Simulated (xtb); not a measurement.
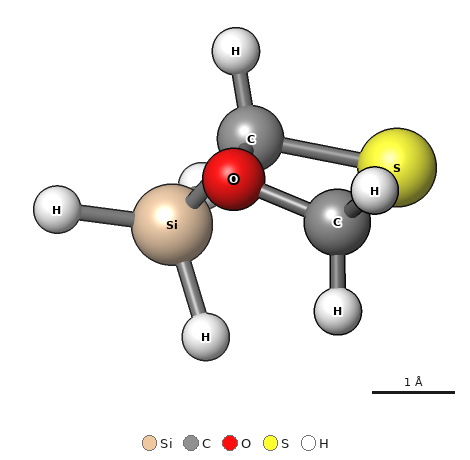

Figure 1. The structure as given in the input (ball-and-stick view, seen at a tilt). Bond lengths as drawn: C–H 1.09 to 1.10 Å, C–O 1.40 to 1.43 Å, C–S 1.83 to 1.84 Å, C–Si 1.91 Å and H–Si 1.46 Å.

# Property calculation, with input and output: C2H6OSSi

C2H6OSSi, computed with GFN2-xTB, GBSA solvent n-hexane (xtb 6.7.1).

The geometry was optimised with GFN2-xTB.

### The input (struc.sdf)
```

     RDKit          3D

 11 11  0  0  0  0  0  0  0  0999 V2000
   -1.6998    0.1688    0.1586 Si  0  0  0  0  0  4  0  0  0  0  0  0
    0.1148    0.1512    0.7609 C   0  0  1  0  0  0  0  0  0  0  0  0
    0.7944   -0.9944    0.2443 O   0  0  0  0  0  0  0  0  0  0  0  0
    1.6326   -0.3448   -0.6706 C   0  0  0  0  0  0  0  0  0  0  0  0
    1.1942    1.3439   -0.1340 S   0  0  0  0  0  0  0  0  0  0  0  0
   -2.2867    1.4306    0.6015 H   0  0  0  0  0  0  0  0  0  0  0  0
   -1.6536    0.0801   -1.2991 H   0  0  0  0  0  0  0  0  0  0  0  0
   -2.3329   -1.0083    0.7450 H   0  0  0  0  0  0  0  0  0  0  0  0
    0.2646    0.2321    1.8413 H   0  0  0  0  0  0  0  0  0  0  0  0
    1.3489   -0.5313   -1.7127 H   0  0  0  0  0  0  0  0  0  0  0  0
    2.6888   -0.5848   -0.5147 H   0  0  0  0  0  0  0  0  0  0  0  0
  2  1  1  0
  3  2  1  0
  4  3  1  0
  5  4  1  0
  5  2  1  0
  6  1  1  0
  7  1  1  0
  8  1  1  0
  2  9  1  1
 10  4  1  0
 11  4  1  0
M  END
$$$$
```

### File detailed.inp
```
$chrg 0
$spin 0
$gbsa
   gbsagrid=vtight
$scc
   guess=gasteiger
$end
```

Hardware: 1 thread of Intel Xeon (Granite Rapids), 128 GiB of memory available, shared host.

Run as:
```bash
xtb struc.sdf --gfn 2 --gbsa n-hexane --ceh --iterations 100 -I detailed.inp > struc.out
```

### Log
```
* xtb version 6.7.1
   ID    Z sym.   atoms
    1   14 Si     1
    2    6 C      2, 4
    3    8 O      3
    4   16 S      5
    5    1 H      6-11

           -------------------------------------------------
          |                Calculation Setup                |
           -------------------------------------------------

          program call               : xtb struc.sdf --gfn 2 --gbsa n-hexane --ceh --iterations 100 -I detailed.inp
          coordinate file            : struc.sdf
          omp threads                :                     1

########################################################################
[WARNING] Please study the warnings concerning your input carefully
-1- readin_getIntValue: could not parse 'vtight'
########################################################################

using GFN CN
 sum q : -0.1443290D-14
 point charge moment (au)
     X       Y       Z
  -0.0692   0.2289  -0.0875  total (Debye):    0.647
------------------------------------
 Calculation of CEH charges
 CEH charges written to ceh.charges
------------------------------------

           -------------------------------------------------
          |                 G F N 2 - x T B                 |
           -------------------------------------------------

      * Hamiltonian:
        H0-scaling (s, p, d)           1.850000    2.230000    2.230000
        zeta-weighting                 0.500000
      * Dispersion:
        s8                             2.700000
        a1                             0.520000
        a2                             5.000000
        s9                             5.000000
      * Repulsion:
        kExp                           1.500000    1.000000
        rExp                           1.000000
      * Coulomb:
        alpha                          2.000000
        third order                    shell-resolved
        anisotropic                    true
        a3                             3.000000
        a5                             4.000000
        cn-shift                       1.200000
        cn-exp                         4.000000
        max-rad                        5.000000

      * Solvation model:               GBSA
        Solvent                        n-hexane
        Parameter file                 internal GFN2-xTB/GBSA
        Dielectric constant                1.8800E+00
        Reference state                gsolv [1 M gas/solution]
        Free energy shift                  4.6913E-03 Eh       2.9438E+00 kcal/mol
        Temperature                        2.9815E+02 K
        Density                            6.6000E-01 kg/L
        Solvent mass                       8.6180E+01 g/mol
        Interaction kernel             Still
        Born radius scaling (c1)           1.3505E+00
        Born radii integrator          GBOBC
        Born offset                        0.0000E+00 a0       0.0000E+00 AA
        H-bond correction              false
        Ion screening                  false
        Surface tension                    1.0000E-05 Eh       1.5569E+01 dyn/cm
        Grid points                               230 per atom

          ...................................................
          :                      SETUP                      :
          :.................................................:
          :  # basis functions                  38          :
          :  # atomic orbitals                  36          :
          :  # shells                           18          :
          :  # electrons                        30          :
          :  max. iterations                   100          :
          :  Hamiltonian                  GFN2-xTB          :
          :  restarted?                      false          :
          :  GBSA solvation                   true          :
          :  PC potential                    false          :
          :  electronic temp.          300.0000000     K    :
          :  accuracy                    1.0000000          :
          :  -> integral cutoff          0.2500000E+02      :
          :  -> integral neglect         0.1000000E-07      :
          :  -> SCF convergence          0.1000000E-05 Eh   :
          :  -> wf. convergence          0.1000000E-03 e    :
          :  Broyden damping             0.4000000          :
          :  net charge                          0          :
          :  unpaired electrons                  0          :
          ...................................................

 iter      E             dE          RMSdq      gap      omega  full diag
   1    -16.3558220 -0.163558E+02  0.801E+00    3.45       0.0  T
   2    -16.4601710 -0.104349E+00  0.447E+00    3.09       1.0  T
   3    -16.4622374 -0.206640E-02  0.203E+00    2.99       1.0  T
   4    -16.4644515 -0.221410E-02  0.112E+00    2.87       1.0  T
   5    -16.4647008 -0.249259E-03  0.431E-01    2.90       1.0  T
   6    -16.4647624 -0.616411E-04  0.223E-01    2.92       1.0  T
   7    -16.4648403 -0.778790E-04  0.631E-02    2.92       1.0  T
   8    -16.4648431 -0.283439E-05  0.311E-02    2.92       1.0  T
   9    -16.4648437 -0.600522E-06  0.874E-03    2.92       3.5  T
  10    -16.4648438 -0.820871E-07  0.407E-03    2.92       7.4  T
  11    -16.4648439 -0.402319E-07  0.101E-03    2.92      29.8  T
  12    -16.4648439 -0.565173E-09  0.219E-04    2.92     137.5  T
  13    -16.4648439 -0.103430E-09  0.962E-05    2.92     313.6  T

   *** convergence criteria satisfied after 13 iterations ***

         #    Occupation            Energy/Eh            Energy/eV
      -------------------------------------------------------------
         1        2.0000           -0.7523563             -20.4727
       ...           ...                  ...                  ...
         9        2.0000           -0.4854497             -13.2098
        10        2.0000           -0.4602199             -12.5232
        11        2.0000           -0.4571667             -12.4401
        12        2.0000           -0.4453860             -12.1196
        13        2.0000           -0.4416898             -12.0190
        14        2.0000           -0.4155653             -11.3081
        15        2.0000           -0.3641742              -9.9097 (HOMO)
        16                         -0.2568149              -6.9883 (LUMO)
        17                         -0.2010375              -5.4705
        18                         -0.1988022              -5.4097
        19                         -0.1942067              -5.2846
        20                         -0.1609775              -4.3804
       ...                                ...                  ...
        36                          0.6732025              18.3188
      -------------------------------------------------------------
                  HL-Gap            0.1073593 Eh            2.9214 eV
             Fermi-level           -0.3104946 Eh           -8.4490 eV

 SCC (total)                   0 d,  0 h,  0 min,  0.008 sec
 SCC setup                      ...        0 min,  0.000 sec (  3.120%)
 Dispersion                     ...        0 min,  0.000 sec (  1.259%)
 classical contributions        ...        0 min,  0.000 sec (  0.166%)
 integral evaluation            ...        0 min,  0.001 sec ( 14.573%)
 iterations                     ...        0 min,  0.004 sec ( 48.415%)
 molecular gradient             ...        0 min,  0.003 sec ( 31.337%)
 printout                       ...        0 min,  0.000 sec (  0.978%)

         :::::::::::::::::::::::::::::::::::::::::::::::::::::
         ::                     SUMMARY                     ::
         :::::::::::::::::::::::::::::::::::::::::::::::::::::
         :: total energy             -16.349627481182 Eh    ::
         :: total w/o Gsasa/hb       -16.344607980880 Eh    ::
         :: gradient norm              0.002290848049 Eh/a0 ::
         :: HOMO-LUMO gap              2.921395768381 eV    ::
         ::.................................................::
         :: SCC energy               -16.464837891950 Eh    ::
         :: -> isotropic ES            0.036619197867 Eh    ::
         :: -> anisotropic ES         -0.000388387757 Eh    ::
         :: -> anisotropic XC          0.002586489802 Eh    ::
         :: -> dispersion             -0.007716186675 Eh    ::
         :: -> Gsolv                  -0.006065554702 Eh    ::
         ::    -> Gelec               -0.001046054400 Eh    ::
         ::    -> Gsasa               -0.009710788770 Eh    ::
         ::    -> Ghb                  0.000000000000 Eh    ::
         ::    -> Gshift               0.004691288468 Eh    ::
         :: repulsion energy           0.115210410767 Eh    ::
         :: add. restraining           0.000000000000 Eh    ::
         :: total charge              -0.000000000000 e     ::
         :::::::::::::::::::::::::::::::::::::::::::::::::::::

           -------------------------------------------------
          |                Property Printout                |
           -------------------------------------------------

    * Orbital Energies and Occupations

         #    Occupation            Energy/Eh            Energy/eV
      -------------------------------------------------------------
         1        2.0000           -0.7523563             -20.4727
       ...           ...                  ...                  ...
         3        2.0000           -0.7179588             -19.5367
         4        2.0000           -0.6460856             -17.5809
         5        2.0000           -0.6007414             -16.3470
         6        2.0000           -0.5724749             -15.5778
         7        2.0000           -0.5657579             -15.3951
         8        2.0000           -0.5442716             -14.8104
         9        2.0000           -0.4854497             -13.2098
        10        2.0000           -0.4602199             -12.5232
        11        2.0000           -0.4571667             -12.4401
        12        2.0000           -0.4453860             -12.1196
        13        2.0000           -0.4416898             -12.0190
        14        2.0000           -0.4155653             -11.3081
        15        2.0000           -0.3641742              -9.9097 (HOMO)
        16                         -0.2568149              -6.9883 (LUMO)
        17                         -0.2010375              -5.4705
        18                         -0.1988022              -5.4097
        19                         -0.1942067              -5.2846
        20                         -0.1609775              -4.3804
        21                         -0.0986792              -2.6852
        22                         -0.0911623              -2.4807
        23                         -0.0333007              -0.9062
        24                         -0.0092802              -0.2525
        25                         -0.0009986              -0.0272
        26                          0.0429424               1.1685
       ...                                ...                  ...
        36                          0.6732025              18.3188
      -------------------------------------------------------------
                  HL-Gap            0.1073593 Eh            2.9214 eV
             Fermi-level           -0.3104946 Eh           -8.4490 eV

     #   Z          covCN         q      C6AA      α(0)
     1  14 Si       3.693     0.451    98.425    19.003
     2   6 C        3.829     0.056    19.615     6.302
     3   8 O        1.845    -0.343    19.737     6.000
     4   6 C        3.885     0.153    18.083     6.046
     5  16 S        2.135    -0.231   150.948    20.678
     6   1 H        0.919    -0.064     4.449     3.299
     7   1 H        0.919    -0.058     4.306     3.245
     8   1 H        0.919    -0.063     4.420     3.288
     9   1 H        0.924     0.019     2.743     2.590
    10   1 H        0.924     0.037     2.492     2.469
    11   1 H        0.924     0.043     2.411     2.428

 Mol. C6AA /au·bohr⁶  :       2122.905645
 Mol. C8AA /au·bohr⁸  :      74507.621372
 Mol. α(0) /au        :         75.346881

Wiberg/Mayer (AO) data.
largest (>0.10) Wiberg bond orders for each atom

 ---------------------------------------------------------------------------
     #   Z sym  total        # sym  WBO       # sym  WBO       # sym  WBO
 ---------------------------------------------------------------------------
     1  14 Si   3.553 --     7 H    0.906     6 H    0.902     8 H    0.900
                             2 C    0.810
     2   6 C    3.855 --     5 S    0.990     9 H    0.983     3 O    0.974
                             1 Si   0.810
     3   8 O    2.058 --     4 C    1.001     2 C    0.974
     4   6 C    3.946 --     3 O    1.001     5 S    0.987    11 H    0.971
                            10 H    0.971
     5  16 S    2.043 --     2 C    0.990     4 C    0.987
     6   1 H    0.996 --     1 Si   0.902
     7   1 H    0.997 --     1 Si   0.906
     8   1 H    0.996 --     1 Si   0.900
     9   1 H    1.000 --     2 C    0.983
    10   1 H    0.999 --     4 C    0.971
    11   1 H    0.998 --     4 C    0.971
 ---------------------------------------------------------------------------

molecular dipole:
                 x           y           z       tot (Debye)
 q only:       -0.945      -0.020      -0.189
   full:       -0.467      -0.325      -0.107       1.470
molecular quadrupole (traceless):
                xx          xy          yy          xz          yz          zz
 q only:        3.918      -1.812      -4.664      -2.022       1.242       0.746
  q+dip:        2.516      -2.772      -6.663      -1.115       1.825       4.147
   full:        3.772      -2.690      -6.615      -1.869       1.848       2.843

           -------------------------------------------------
          | TOTAL ENERGY              -16.349627481182 Eh   |
          | GRADIENT NORM               0.002290848049 Eh/α |
          | HOMO-LUMO GAP               2.921395768381 eV   |
           -------------------------------------------------

------------------------------------------------------------------------
------------------------------------------------------------------------
 total:
 *  cpu-time:     0 d,  0 h,  0 min,  0.022 sec
 * ratio c/w:     0.979 speedup
 SCF:
 *  cpu-time:     0 d,  0 h,  0 min,  0.008 sec
 * ratio c/w:     0.989 speedup
```

### Standard error
```
normal termination of xtb
```

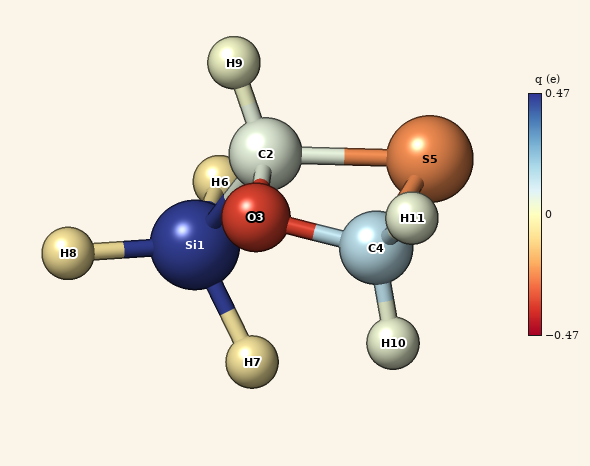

Figure 2. Mulliken charges, as the colour of each atom (ball-and-stick view, seen at a tilt; atoms are numbered from 1 in the order of the input). By element: Si +0.45, C +0.06 to +0.15, O −0.34, S −0.23 and H −0.06 to +0.04 e.

### Results in brief

```csv
quantity,value
outcome,converged
electrons treated,30
total energy,−16.349627 hartree
dispersion energy,−0.007716 hartree
solvation energy,−0.006066 hartree
basis functions,38
HOMO,−9.91 eV
LUMO,−6.99 eV
dipole moment,1.47 D
peak memory,0.071 GiB
```

### Remarks

Settings noted for this run: method = gfn2-xtb; task = ceh; x = {"max_iter": 100, "surface_grid": "vtight", "guess": "gasteiger"}; geo = {"prev": 1}; partner = base; sm = GBSA; solvent = n-hexane. Notes on the run: -1- readin_getIntValue: could not parse 'vtight'.
